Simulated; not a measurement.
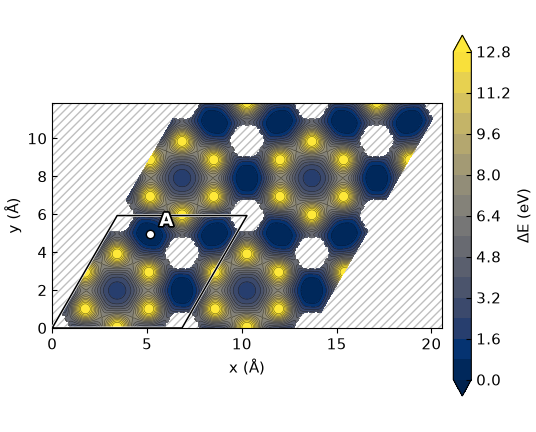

ThTl₃ (Pm-3m phase) with one O guest (9 atoms in the cell). A guest moved over a lattice plane through the rigid host; the plane is (1 1 1) of the conventional cell, half-way across the widest gap between atomic layers, origin above Th1. Places are given modulo a cell vector. The map is drawn in real space over the plane of the scan. Nothing is relaxed (host rigid, guest held in the plane). Grid: 12 × 12 points; 17 points were computed and 113 follow by symmetry. At 14 points there is no value (left out of the scan, as a rule where atoms come close). Energies: eV per cell, counted from the lowest grid point. Computed with DFT PBE, scalar-relativistic, plane waves, PAW. Settings: cutoff 420 eV, k-mesh 6×6×6, gaussian smearing 0.15 eV, no spin polarisation.

In the figure: filled contours, the outline of one cell of the 2 × 2 shown, one colour for all values above the top of the scale, hatched blanks where no value was computed, the point A. Between grid points the surface is interpolated.

> Find the lowest pass out of the well at A.

The easiest path leads from the well at (4/12, 10/12) of the cell vectors [nearest 2 Th at 2.42 Å and 4 Tl at 2.42 Å] to a well of about the same depth at (10/12, 10/12) of the cell vectors [nearest 2 Th at 2.42 Å and 4 Tl at 2.42 Å]. Its highest point lies about 4.8 eV above the bottom of the first well on the interpolated surface, at (7/12, 10/12) of the cell vectors [nearest 1 Th at 1.71 Å and 1 Tl at 1.71 Å]. This is the barrier on the constrained surface; relaxing the other coordinates would change it.

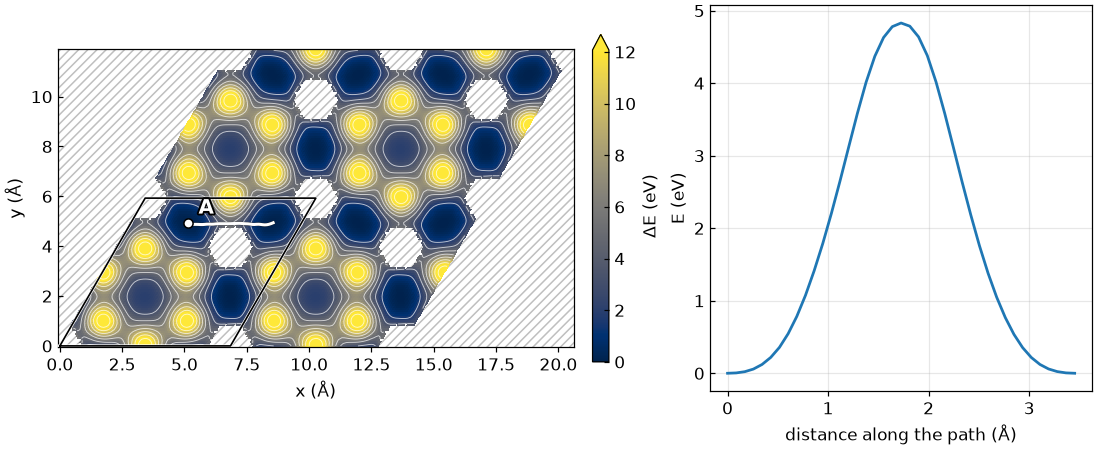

In the figure: a smooth colour map with a few white contour lines, a line along the lowest path, the outline of one cell of the 2 × 2 shown, one colour for all values above the top of the scale, hatched blanks where no value was computed, the energy along the path at the right. Between grid points the surface is interpolated.

The run behind this (9 atoms in its input) took 8 min on 4 threads of Intel Xeon Platinum 8259CL (Skylake/Cascade Lake). The command was `dft run input.yaml --threads 4 --pin off --max-ram 10240MiB --backend cpu --events-out ev --progress --plain --runs-dir out`. The machine was shared with other jobs. The program was a development build.
